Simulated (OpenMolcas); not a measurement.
# C6H14 (3-methylpentane): a chain of runs

We compute the energy (singlet C6H14, HF/STO-3G), then the energy (singlet C6H14, CASSCF(6,6)/STO-3G), then the energy (singlet C6H14, CASPT2(6,6)/STO-3G), then the energy (triplet C6H14, CASPT2(6,6)/STO-3G) of C6H14. 

The results are computed with OpenMolcas 26.06.

### 1 Starting point

C6H14: 20 atoms, total charge 0, spin state singlet. SMILES: `CCC(C)CC`. The coordinates come from a GFN2-xTB relaxation. This is one conformer, not always the lowest.

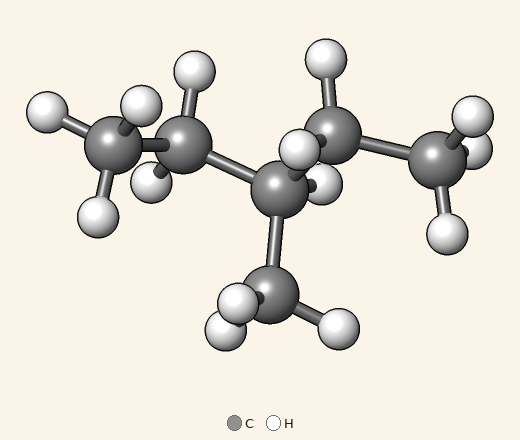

Viewed from a chosen angle; carbon grey, hydrogen white.

### 2 The energy at HF/STO-3G (RICD fitting) (run 1)

Input file step1.inp:

```
&GATEWAY
Coord
20
angstrom
C        1.134630       1.078420      -1.653510
C        1.468690       0.567070      -0.256690
C        0.375780      -0.294290       0.395080
C        0.120800      -1.570300      -0.405200
C       -0.915150       0.504410       0.609380
C       -1.884870      -0.174520       1.570070
H        0.246930       1.704680      -1.637680
H        1.961670       1.673430      -2.035070
H        0.967580       0.253970      -2.340840
H        1.669090       1.423180       0.392910
H        2.387320      -0.023020      -0.309220
H        0.754630      -0.586310       1.382750
H       -0.490860      -2.265100       0.164350
H        1.061270      -2.064180      -0.640640
H       -0.395580      -1.347320      -1.335360
H       -1.414050       0.656450      -0.349240
H       -0.656330       1.487510       1.010680
H       -2.238030      -1.119900       1.166940
H       -1.404010      -0.366440       2.527010
H       -2.749520       0.462260       1.744300
Basis=STO-3G
Group=NoSym
RICD
&SEWARD
&SCF
PrOrbitals=1 1
```

Command:

```sh
$ export MOLCAS_MEM=1860
$ pymolcas step1.inp > step1.log
```

Standard output:

```text
--- Start Module: gateway ---
[...]
--- Stop Module: gateway /rc=_RC_ALL_IS_WELL_ ---
--- Start Module: seward ---
[...]
      Basis functions           44
--- Stop Module: seward /rc=_RC_ALL_IS_WELL_ ---
--- Start Module: scf ---
[...]
       Convergence after  10 Iterations
[...]
::    Total SCF energy                               -232.5953649919
[...]
      Total spin, S                                     0.0000000000
[...]
      Total electronic charge=   50.000000
      Total            charge=   -0.000000
[...]
      Dipole Moment (debye):
      Origin of the operator (angstrom)=    0.0383    0.0141    0.0331
                   X=  1.7193E-02               Y=  9.6316E-03               Z=  2.7247E-02           Total=  3.3627E-02
      Quadrupole Moment (debye*angstrom):
[...]
--- Stop Module: scf /rc=_RC_ALL_IS_WELL_ ---
[...]
```

It took 1.8 s on 1 thread of Arm Neoverse V2, shared host; peak memory 0.082 GiB.

### 3 A single-point energy at CASSCF(6,6)/STO-3G (RICD fitting) (run 2)

Input file step2.input:

```
* C6H14 CASSCF

&GATEWAY
  Coord
  20
  angstrom
  C        1.134630       1.078420      -1.653510
  C        1.468690       0.567070      -0.256690
  C        0.375780      -0.294290       0.395080
  C        0.120800      -1.570300      -0.405200
  C       -0.915150       0.504410       0.609380
  C       -1.884870      -0.174520       1.570070
  H        0.246930       1.704680      -1.637680
  H        1.961670       1.673430      -2.035070
  H        0.967580       0.253970      -2.340840
  H        1.669090       1.423180       0.392910
  H        2.387320      -0.023020      -0.309220
  H        0.754630      -0.586310       1.382750
  H       -0.490860      -2.265100       0.164350
  H        1.061270      -2.064180      -0.640640
  H       -0.395580      -1.347320      -1.335360
  H       -1.414050       0.656450      -0.349240
  H       -0.656330       1.487510       1.010680
  H       -2.238030      -1.119900       1.166940
  H       -1.404010      -0.366440       2.527010
  H       -2.749520       0.462260       1.744300
  Basis = STO-3G
  Group = NoSym
  RICD

&SEWARD

&RASSCF
  FileOrb = $CurrDir/step1.ScfOrb
  Spin = 1
  Nactel = 6 0 0
  Inactive = 22
  Ras2 = 6
  OrbListing = Nothing
  OrbAppear = Compact
```

Command:

```sh
$ export MOLCAS_MEM=1860
$ pymolcas step2.input > step2.log
```

Standard output:

```text
--- Start Module: gateway ---
[...]
--- Stop Module: gateway /rc=_RC_ALL_IS_WELL_ ---
--- Start Module: seward ---
[...]
      Basis functions           44
--- Stop Module: seward /rc=_RC_ALL_IS_WELL_ ---
--- Start Module: rasscf ---
[...]
      Number of active orbitals                  6
[...]
      Spin quantum number                      0.0
[...]
      Active orbitals                            6
[...]
      Number of CSFs                           175
[...]
      Number of root(s) required                 1
[...]
      Convergence after 22 iterations
[...]
      printout of CI-coefficients larger than  0.05 for root  1
      energy=    -232.648450
      conf/sym  111111     Coeff  Weight
             1  222000  -0.98478 0.96978
            16  220002   0.06414 0.00411
            21  2ud0ud   0.05276 0.00278
            36  ud2ud0  -0.05273 0.00278
            41  022200   0.08177 0.00669
      Natural orbitals and occupation numbers for root  1
      sym 1:   1.976196   1.984302   1.978403   0.021986   0.019393   0.019720
      ************************************************************************************************************************
      *                                                    Final results                                                     *
[...]
::    RASSCF root number  1 Total energy:   -232.64844992
[...]
      Total electronic charge=   50.000000
      Total            charge=   -0.000000
[...]
      Dipole Moment (debye):
      Origin of the operator (angstrom)=    0.0383    0.0141    0.0331
                   X=  1.6888E-02               Y=  2.5356E-02               Z=  2.5579E-02           Total=  3.9780E-02
      Quadrupole Moment (debye*angstrom):
[...]
--- Stop Module: rasscf /rc=_RC_ALL_IS_WELL_ ---
[...]
```

It took 3.3 s on 1 thread of Arm Neoverse V2, shared host; peak memory 0.082 GiB.

Run 3 isn't shown in full; the table further down has it.

### 4 The triplet: the energy at CASPT2(6,6)/STO-3G (RICD fitting, ipea shift 0.25 Eh, pt2 variant SS) (run 4)

Input file step4.inp:

```
>>> EXPORT MOLCAS_PRINT=2

&gateway
  coord
  20
  angstrom
  C        1.134630       1.078420      -1.653510
  C        1.468690       0.567070      -0.256690
  C        0.375780      -0.294290       0.395080
  C        0.120800      -1.570300      -0.405200
  C       -0.915150       0.504410       0.609380
  C       -1.884870      -0.174520       1.570070
  H        0.246930       1.704680      -1.637680
  H        1.961670       1.673430      -2.035070
  H        0.967580       0.253970      -2.340840
  H        1.669090       1.423180       0.392910
  H        2.387320      -0.023020      -0.309220
  H        0.754630      -0.586310       1.382750
  H       -0.490860      -2.265100       0.164350
  H        1.061270      -2.064180      -0.640640
  H       -0.395580      -1.347320      -1.335360
  H       -1.414050       0.656450      -0.349240
  H       -0.656330       1.487510       1.010680
  H       -2.238030      -1.119900       1.166940
  H       -1.404010      -0.366440       2.527010
  H       -2.749520       0.462260       1.744300
  basis=STO-3G
  group=NoSym
  ricd

&seward

&rasscf
  fileorb=$CurrDir/step2.RasOrb
  spin=3
  nactel=6 0 0
  inactive=22
  ras2=6
  orblisting=Nothing
  orbappear=Compact

&caspt2
  imaginary=0.2
```

Command:

```sh
$ export MOLCAS_MEM=1860
$ pymolcas step4.inp > step4.log
```

Standard output:

```text
--- Start Module: gateway ---
[...]
--- Stop Module: gateway /rc=_RC_ALL_IS_WELL_ ---
[...]
      Basis functions           44
[...]
--- Start Module: rasscf ---
[...]
      Number of active orbitals                  6
[...]
      Spin quantum number                      1.0
[...]
      Active orbitals                            6
[...]
      Number of CSFs                           189
[...]
      Number of root(s) required                 1
[...]
      Convergence after 17 iterations
[...]
      printout of CI-coefficients larger than  0.05 for root  1
      energy=    -232.068656
      conf/sym  111111     Coeff  Weight
             3  22u00u   0.62239 0.38737
             5  2u20u0   0.31119 0.09684
             7  u22u00  -0.70181 0.49254
            71  u20u02  -0.05932 0.00352
            93  02u20u   0.05865 0.00344
      Natural orbitals and occupation numbers for root  1
      sym 1:   1.483225   1.884264   1.588058   0.516192   0.117460   0.410801
      ************************************************************************************************************************
      *                                                    Final results                                                     *
[...]
::    RASSCF root number  1 Total energy:   -232.06865612
[...]
      Total electronic charge=   50.000000
      Total            charge=   -0.000000
[...]
      Dipole Moment (debye):
      Origin of the operator (angstrom)=    0.0383    0.0141    0.0331
                   X=  6.3151E-02               Y=  2.7851E-01               Z=  2.1919E-02           Total=  2.8642E-01
      Quadrupole Moment (debye*angstrom):
[...]
--- Stop Module: rasscf /rc=_RC_ALL_IS_WELL_ ---
[...]
--- Start Module: caspt2 ---
[...]
      E2 (Variational):          -0.2795939533
      Total energy:            -232.3482500753
[...]
      Reference weight:           0.89382
[...]
::    CASPT2 Root  1     Total energy:   -232.34825008
[...]
--- Stop Module: caspt2 /rc=_RC_ALL_IS_WELL_ ---
[...]
```

Run time: 3.9 s. Hardware: 1 thread of Arm Neoverse V2, shared host; peak memory 0.082 GiB.

### 5 The series

```
run                                                                  level      active rule  inactive  partner  energy (Eh)  dipole moment (D) of the reference  wall time
  1                                               HF/STO-3G (RICD fitting)                –         –     base  -232.595365                                0.03      1.8 s
  2                                      CASSCF(6,6)/STO-3G (RICD fitting)  frontier window        22     base  -232.648450                                0.04      3.3 s
  3  CASPT2(6,6)/STO-3G (RICD fitting, ipea shift 0.25 Eh, pt2 variant SS)  frontier window        22     base  -232.914489                                0.04      2.8 s
  4  CASPT2(6,6)/STO-3G (RICD fitting, ipea shift 0.25 Eh, pt2 variant SS)  frontier window        22  triplet  -232.348250                                0.29      3.9 s
```

### 6 Summary of results

| quantity | value |
| --- | --- |
| triplet: total energy | -232.34825 Eh |
| triplet: dipole moment (CASSCF density) | 0.29 D |
| vertical energy of the triplet above the singlet | 15.408 eV |

What this shows: At this shape the triplet lies 15.41 eV (1487 kJ/mol) above the singlet. In a minimal basis such a difference can be off by several eV, whatever the method. Below the HF energy at the same shape and in the same basis (STO-3G): CASSCF(6,6) -53.1 mEh; CASPT2(6,6) -319.1 mEh. Active-space methods hold only the correlation inside their space unless a perturbation or CI step follows. In runs 1, 2, 3, 4 the basis is minimal, so the values are rough. All runs together took 12 s, the longest 3.9 s.
